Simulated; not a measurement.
Run report: C2H9BO, nudged elastic band (part 2 of 2)

The same run, continued: C2H9BO; RKS PBE-D4/6-31G*. The run did not end well. It belongs to a series of runs on one base structure; here: band between the two ends.

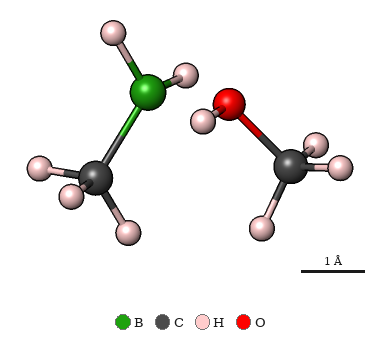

Figure 1. The starting structure (ball-and-stick view, seen at a tilt).

**The last band as extended XYZ, continued**
```
13
Properties=species:S:1:pos:R:3:forces:R:3 image=1 energy=-4936.79762
B     0.1779   -0.1624    0.2133    0.0011  -0.0112   0.0098
C    -0.2653    0.1166    1.7349   -0.0052  -0.0007   0.0053
H    -1.3002   -0.1859    1.9859   -0.0060  -0.0071   0.0112
H     0.4088   -0.3565    2.4822   -0.0032   0.0256   0.0188
H    -0.2003    1.2011    1.9425   -0.0226   0.0032  -0.0238
H     1.3140    0.1709   -0.0730   -0.0003   0.0003   0.0145
H    -0.6471    0.0556   -0.6576    0.0017  -0.0149   0.0082
O     0.3436   -1.8682    0.1165    0.0126  -0.0067  -0.0114
C    -0.8780   -2.6301   -0.0704   -0.0020   0.0055   0.0005
H    -0.6212   -3.7005   -0.1188   -0.0199   0.0048   0.0080
H    -1.6022   -2.4340    0.7373    0.0055   0.0299   0.0016
H    -1.2905   -2.2919   -1.0287   -0.0021   0.0062  -0.0035
H     0.7121   -2.0923    0.9991    0.0403  -0.0349  -0.0391
13
Properties=species:S:1:pos:R:3:forces:R:3 image=2 energy=-4936.76116
B     0.1369   -0.1585    0.2207   -0.0031  -0.0223   0.0176
C    -0.1909    0.1777    1.7616   -0.0099   0.0088   0.0094
H    -1.2174   -0.0881    2.0797   -0.0057   0.0010   0.0265
H     0.5141   -0.3152    2.4686    0.0021   0.0472   0.0319
H    -0.0693    1.2584    1.9608   -0.0306   0.0094  -0.0468
H     1.2467    0.1508   -0.1712   -0.0069  -0.0009   0.0211
H    -0.7546    0.0198   -0.5919   -0.0041  -0.0347   0.0169
O     0.2833   -1.8815    0.2535    0.0223  -0.0179  -0.0194
C    -0.8566   -2.6833   -0.1454   -0.0232   0.0332   0.0040
H    -0.5670   -3.7454   -0.1034   -0.0313  -0.0123  -0.0001
H    -1.7330   -2.4904    0.4967    0.0153   0.0424  -0.0164
H    -1.0835   -2.3908   -1.1775    0.0053   0.0097  -0.0101
H     0.4429   -2.0312    1.2111    0.0697  -0.0637  -0.0347
13
Properties=species:S:1:pos:R:3:forces:R:3 image=3 energy=-4936.73092
B     0.1087   -0.1633    0.2373   -0.0106  -0.0386   0.0224
C    -0.1087    0.2445    1.7809    0.0123   0.0606   0.0122
H    -1.1283    0.0295    2.1550   -0.0157   0.0137   0.0510
H     0.6129   -0.2691    2.4546    0.0126   0.0613   0.0495
H     0.0692    1.3220    1.9571   -0.0311  -0.0198  -0.0824
H     1.2012    0.0696   -0.2444   -0.0148  -0.0050   0.0246
H    -0.8288    0.0169   -0.5229   -0.0145  -0.0542   0.0312
O     0.1717   -1.8929    0.4006    0.0263  -0.0338  -0.0090
C    -0.8367   -2.7332   -0.2090    0.0031   0.0126  -0.0217
H    -0.5169   -3.7837   -0.1103   -0.0485  -0.0040  -0.0186
H    -1.8261   -2.5824    0.2550   -0.0022   0.0543  -0.0233
H    -0.8777   -2.4461   -1.2664    0.0175   0.0142  -0.0128
H     0.1112   -1.9894    1.3757    0.0656  -0.0612  -0.0232
13
Properties=species:S:1:pos:R:3:forces:R:3 image=4 energy=-4936.55392
B     0.0823   -0.2037    0.2470   -0.0071   0.1944   0.1242
C    -0.0487    0.1914    1.8292    0.0018   0.0675  -0.0901
H    -1.0544    0.1001    2.2945    0.0554   0.0154  -0.1315
H     0.6784   -0.2929    2.5223    0.0059   0.0741  -0.1700
H     0.2106    1.2571    1.8587   -0.0166   0.3160   0.1791
H     1.1534    0.0617   -0.2562   -0.0176  -0.0117  -0.0593
H    -0.9052    0.0339   -0.4255    0.0047  -0.0334  -0.0291
O     0.1186   -1.8988    0.4290   -0.0184   0.0187   0.0843
C    -0.8103   -2.7717   -0.2598   -0.0206  -0.0032   0.0431
H    -0.5129   -3.8120   -0.0501   -0.0508   0.0034  -0.0043
H    -1.8479   -2.5939    0.0651   -0.0148   0.0606  -0.0224
H    -0.7239   -2.5680   -1.3359    0.0754   0.0820   0.0391
H    -0.1884   -1.6809    1.3450    0.0028  -0.7839   0.0368
13
Properties=species:S:1:pos:R:3:forces:R:3 image=5 energy=-4935.84609
B     0.1056   -0.3493    0.1862    0.0111  -0.0207   0.0211
C    -0.0847    0.0417    1.9275    0.0518   0.1337  -0.0839
H    -1.0879    0.0807    2.3788   -0.0623  -0.0368  -0.0022
H     0.6478   -0.3301    2.6666    0.0231   0.0405   0.0534
H     0.2239    1.0865    1.7275   -0.0796  -0.1225  -0.0365
H     1.1819    0.0658   -0.1734   -0.0072   0.0129   0.0128
H    -0.8903    0.0356   -0.3854   -0.0099  -0.0503   0.0289
O     0.1635   -1.9294    0.3496    0.0348  -0.0454  -0.0336
C    -0.8117   -2.7466   -0.3052    0.0272   0.0145   0.0276
H    -0.5446   -3.7971   -0.0986   -0.0581   0.0160  -0.0141
H    -1.8412   -2.5565    0.0517    0.0061   0.0811   0.0154
H    -0.7750   -2.5708   -1.3939   -0.0029   0.0341  -0.0112
H    -0.1358   -1.2083    1.3321    0.0660  -0.0571   0.0223
13
Properties=species:S:1:pos:R:3:forces:R:3 image=6 energy=-4937.51002
B     0.1825   -0.5483   -0.2455    0.0797  -0.1599  -0.3764
C    -0.1126    0.0096    2.2521    0.1156   0.3602   0.4882
H    -1.1095    0.1379    2.6893   -0.0458   0.0725   0.2440
H     0.6372   -0.3036    2.9946   -0.0965   0.1381   0.2046
H     0.2177    0.9587    1.7891   -0.1127  -0.2868   0.0029
H     1.2217    0.0588   -0.2101    0.0283  -0.0052  -0.0009
H    -0.8710   -0.0033   -0.5043    0.0175  -0.0959  -0.0617
O     0.2863   -1.9100   -0.1295    0.1315  -0.0379  -0.4159
C    -0.8250   -2.7619   -0.4143    0.0488  -0.0191  -0.1012
H    -0.5744   -3.7730   -0.0551   -0.0170   0.0094   0.0029
H    -1.7703   -2.4320    0.0570    0.0937   0.1263   0.0500
H    -0.9605   -2.7882   -1.5057   -0.1768  -0.1592  -0.0949
H    -0.1704   -0.8224    1.5459   -0.0663   0.0574   0.0584
13
Properties=species:S:1:pos:R:3:forces:R:3 image=7 energy=-4937.84543
B     0.1964   -0.5202   -0.5451    0.0107   0.0008  -0.0523
C    -0.0759   -0.0694    2.4700   -0.0107   0.1335   0.1158
H    -1.1191   -0.0690    2.8197    0.0050   0.0147   0.0373
H     0.6114   -0.1595    3.3242   -0.0244   0.0405   0.0452
H     0.1324    0.8693    1.9306   -0.0147  -0.0506   0.0379
H     1.2396    0.0826   -0.4983   -0.0007  -0.0019  -0.0497
H    -0.8740    0.0227   -0.7203   -0.0067  -0.0310   0.0169
O     0.2871   -1.8662   -0.4059    0.0203  -0.0330  -0.1017
C    -0.8668   -2.7113   -0.4641    0.0172  -0.0120  -0.0324
H    -0.7226   -3.5389    0.2496    0.0032   0.0246   0.0096
H    -1.7956   -2.1674   -0.2169    0.0239   0.0541  -0.0225
H    -0.9473   -3.1291   -1.4807   -0.0400  -0.0557  -0.0186
H     0.0861   -0.9212    1.8005    0.0170  -0.0838   0.0145
13
Properties=species:S:1:pos:R:3:forces:R:3 image=8 energy=-4937.91431
B     0.2246   -0.5190   -0.7282   -0.0020   0.0039  -0.0082
C    -0.0402   -0.1268    2.6643    0.0030  -0.0048   0.0017
H    -1.0721   -0.3156    2.9977    0.0057  -0.0024  -0.0044
H     0.5859    0.1314    3.5319   -0.0046  -0.0062  -0.0065
H    -0.0342    0.7107    1.9495   -0.0030  -0.0036   0.0016
H     1.2906    0.0452   -0.7595   -0.0117  -0.0116   0.0017
H    -0.8379    0.0595   -0.8215    0.0006  -0.0055   0.0010
O     0.2675   -1.8653   -0.5936    0.0128  -0.0038  -0.0068
C    -0.9249   -2.6550   -0.5486   -0.0060   0.0188   0.0069
H    -0.9392   -3.2131    0.4030   -0.0069   0.0096  -0.0138
H    -1.8310   -2.0263   -0.6245    0.0187  -0.0176  -0.0005
H    -0.9008   -3.3761   -1.3836   -0.0030   0.0136   0.0201
H     0.3634   -1.0272    2.1764   -0.0036   0.0096   0.0070
```

The run was set up as follows.

**Input file**
```yaml
crystal:
  periodic: [false, false, false]
  atoms:
    - { symbol: B, position_ang: [0.231429, -0.174484, 0.21932] }
    - { symbol: C, position_ang: [-0.336466, 0.079529, 1.702388] }
    - { symbol: H, position_ang: [-1.379569, -0.249679, 1.876149] }
    - { symbol: H, position_ang: [0.28885, -0.354779, 2.510204] }
    - { symbol: H, position_ang: [-0.332403, 1.171271, 1.883699] }
    - { symbol: H, position_ang: [1.398283, 0.136826, 0.047376] }
    - { symbol: H, position_ang: [-0.51016, 0.114045, -0.704879] }
    - { symbol: O, position_ang: [0.364774, -1.863538, -0.000285] }
    - { symbol: C, position_ang: [-0.891973, -2.592421, 0.008052] }
    - { symbol: H, position_ang: [-0.685399, -3.661199, -0.156257] }
    - { symbol: H, position_ang: [-1.438248, -2.432709, 0.951529] }
    - { symbol: H, position_ang: [-1.470253, -2.17796, -0.827705] }
    - { symbol: H, position_ang: [0.912734, -2.172601, 0.753711] }
basis:
  gaussian: { orbitals: "6-31G*" }
hamiltonian:
  xc: pbe
  dispersion: d4
neb:
  order_check: false
  images: 7
  f_tol: 0.03
  max_iterations: 60
  optimiser: lbfgs
  climbing: immediate
  final_atoms:
    - { symbol: B, position_ang: [0.22455524, -0.51895672, -0.72821097] }
    - { symbol: C, position_ang: [-0.04023693, -0.12680012, 2.66426388] }
    - { symbol: H, position_ang: [-1.07207664, -0.3156301, 2.99764964] }
    - { symbol: H, position_ang: [0.58593514, 0.13139563, 3.53185798] }
    - { symbol: H, position_ang: [-0.03415564, 0.71067141, 1.94954812] }
    - { symbol: H, position_ang: [1.29060511, 0.04520902, -0.75950368] }
    - { symbol: H, position_ang: [-0.83792932, 0.05948413, -0.82148705] }
    - { symbol: O, position_ang: [0.2674915, -1.86531657, -0.59356883] }
    - { symbol: C, position_ang: [-0.92491789, -2.65499817, -0.5486044] }
    - { symbol: H, position_ang: [-0.93921164, -3.21311434, 0.40301291] }
    - { symbol: H, position_ang: [-1.83101057, -2.02631387, -0.62446031] }
    - { symbol: H, position_ang: [-0.90084187, -3.37613483, -1.38355201] }
    - { symbol: H, position_ang: [0.36339251, -1.02719448, 2.17635673] }
  initial_path:
    images:
      - { positions_ang: [[0.231429, -0.174484, 0.21932], [-0.336466, 0.079529, 1.702388], [-1.379569, -0.249679, 1.876149], [0.28885, -0.354779, 2.510204], [-0.332403, 1.171271, 1.883699], [1.398283, 0.136826, 0.047376], [-0.51016, 0.114045, -0.704879], [0.364774, -1.863538, -0.000285], [-0.891973, -2.592421, 0.008052], [-0.685399, -3.661199, -0.156257], [-1.438248, -2.432709, 0.951529], [-1.470253, -2.17796, -0.827705], [0.912734, -2.172601, 0.753711]] }
      - { positions_ang: [[0.2038057, -0.14776276, 0.15371506], [-0.26000735, 0.07695233, 1.75083608], [-1.30329518, -0.2250231, 1.95778339], [0.38075214, -0.43109914, 2.47612341], [-0.18937035, 1.15264577, 1.96711487], [1.34677264, 0.05941299, -0.10202683], [-0.59708878, 0.07406672, -0.70851483], [0.21193509, -1.80194145, 0.14470675], [-0.86849292, -2.61621348, -0.03718906], [-0.58079574, -3.65324067, -0.09761114], [-1.54761954, -2.52328571, 0.73124627], [-1.27351158, -2.25259612, -0.93491874], [0.62851488, -1.88961436, 0.96203675]] }
      - { positions_ang: [[0.17618239, -0.12104151, 0.08811012], [-0.18354871, 0.07437565, 1.79928417], [-1.22702135, -0.2003672, 2.03941778], [0.47265427, -0.50741929, 2.44204282], [-0.04633771, 1.13402053, 2.05053073], [1.29526228, -0.01800002, -0.25142965], [-0.68401756, 0.03408845, -0.71215066], [0.05909617, -1.74034491, 0.2896985], [-0.84501285, -2.64000597, -0.08243011], [-0.47619247, -3.64528234, -0.03896527], [-1.65699109, -2.61386242, 0.51096354], [-1.07677015, -2.32723224, -1.04213247], [0.34429576, -1.60662772, 1.1703625]] }
      - { positions_ang: [[0.14855909, -0.09432027, 0.02250518], [-0.10709006, 0.07179898, 1.84773225], [-1.15074753, -0.17571131, 2.12105218], [0.56455641, -0.58373943, 2.40796223], [0.09669494, 1.1153953, 2.1339466], [1.24375192, -0.09541304, -0.40083248], [-0.77094634, -0.00588983, -0.71578649], [-0.09374274, -1.67874836, 0.43469025], [-0.82153277, -2.66379845, -0.12767117], [-0.37158921, -3.63732401, 0.01968059], [-1.76636263, -2.70443914, 0.29068081], [-0.88002873, -2.40186836, -1.14934621], [0.06007664, -1.32364108, 1.37868826]] }
      - { positions_ang: [[0.12093579, -0.06759903, -0.04309976], [-0.03063142, 0.06922231, 1.89618034], [-1.0744737, -0.15105541, 2.20268657], [0.65645855, -0.66005958, 2.37388164], [0.23972759, 1.09677006, 2.21736247], [1.19224156, -0.17282605, -0.55023531], [-0.85787512, -0.0458681, -0.71942233], [-0.24658165, -1.61715182, 0.57968201], [-0.79805269, -2.68759094, -0.17291223], [-0.26698595, -3.62936568, 0.07832646], [-1.87573417, -2.79501585, 0.07039809], [-0.68328731, -2.47650448, -1.25655995], [-0.22414248, -1.04065444, 1.58701401]] }
      - { positions_ang: [[0.14684065, -0.18043845, -0.21437756], [-0.0330328, 0.0202167, 2.08820123], [-1.07387444, -0.19219908, 2.40142734], [0.6388277, -0.46219578, 2.66337573], [0.17125678, 1.0002454, 2.15040888], [1.21683245, -0.11831728, -0.6025524], [-0.85288867, -0.01953004, -0.74493851], [-0.11806336, -1.67919301, 0.2863693], [-0.82976899, -2.67944274, -0.26683527], [-0.43504237, -3.52530284, 0.15949807], [-1.86455327, -2.60284035, -0.10331651], [-0.73767595, -2.70141207, -1.28830796], [-0.07725873, -1.03728945, 1.73434969]] }
      - { positions_ang: [[0.17274551, -0.29327787, -0.38565537], [-0.03543417, -0.02878891, 2.28022211], [-1.07327517, -0.23334275, 2.6001681], [0.62119684, -0.26433198, 2.95286981], [0.10278598, 0.90372073, 2.08345529], [1.24142334, -0.06380851, -0.6548695], [-0.84790222, 0.00680801, -0.77045469], [0.01045493, -1.74123419, -0.00694341], [-0.86148529, -2.67129455, -0.36075831], [-0.6030988, -3.42124001, 0.24066968], [-1.85337237, -2.41066486, -0.27703111], [-0.79206459, -2.92631966, -1.32005598], [0.06962502, -1.03392446, 1.88168537]] }
      - { positions_ang: [[0.19865037, -0.4061173, -0.55693317], [-0.03783555, -0.07779451, 2.472243], [-1.07267591, -0.27448642, 2.79890887], [0.60356599, -0.06646817, 3.2423639], [0.03431517, 0.80719607, 2.0165017], [1.26601422, -0.00929975, -0.70718659], [-0.84291577, 0.03314607, -0.79597087], [0.13897321, -1.80327538, -0.30025612], [-0.89320159, -2.66314636, -0.45468136], [-0.77115522, -3.31717717, 0.32184129], [-1.84219147, -2.21848936, -0.45074571], [-0.84645323, -3.15122724, -1.35180399], [0.21650876, -1.03055947, 2.02902105]] }
      - { positions_ang: [[0.22455524, -0.51895672, -0.72821097], [-0.04023693, -0.12680012, 2.66426388], [-1.07207664, -0.3156301, 2.99764964], [0.58593514, 0.13139563, 3.53185798], [-0.03415564, 0.71067141, 1.94954812], [1.29060511, 0.04520902, -0.75950368], [-0.83792932, 0.05948413, -0.82148705], [0.2674915, -1.86531657, -0.59356883], [-0.92491789, -2.65499817, -0.5486044], [-0.93921164, -3.21311434, 0.40301291], [-1.83101057, -2.02631387, -0.62446031], [-0.90084187, -3.37613483, -1.38355201], [0.36339251, -1.02719448, 2.17635673]] }
```

Command:
```bash
dft run input.yaml --threads 1 --pin off --max-ram 2048MiB --backend cpu --events-out ev --progress --plain --runs-dir out
```

**What the run reported**

| quantity | value |
| --- | --- |
| outcome | not converged |
| highest image above the start (band not converged) | 0.969 eV |
| highest image above the end | 2.068 eV |
| hardware | 1 thread of Arm Neoverse V2, 24 GiB of memory available, shared host |
| wall time | 14 min |
| peak memory | 0.12 GiB |

The run did not converge: “NEB band did not converge after 60 iterations: max|band force component| = 3.73e-1 eV/Å (threshold 3.0e-2); raise `neb.max_iterations` in a new run, which can start from the last band evaluated (`neb.initial_path`, with `crystal.atoms` and `neb.final_atoms` set to its first and last images), add images, or start from endpoints closer to local minima …” Its last values aren't those of a finished run.
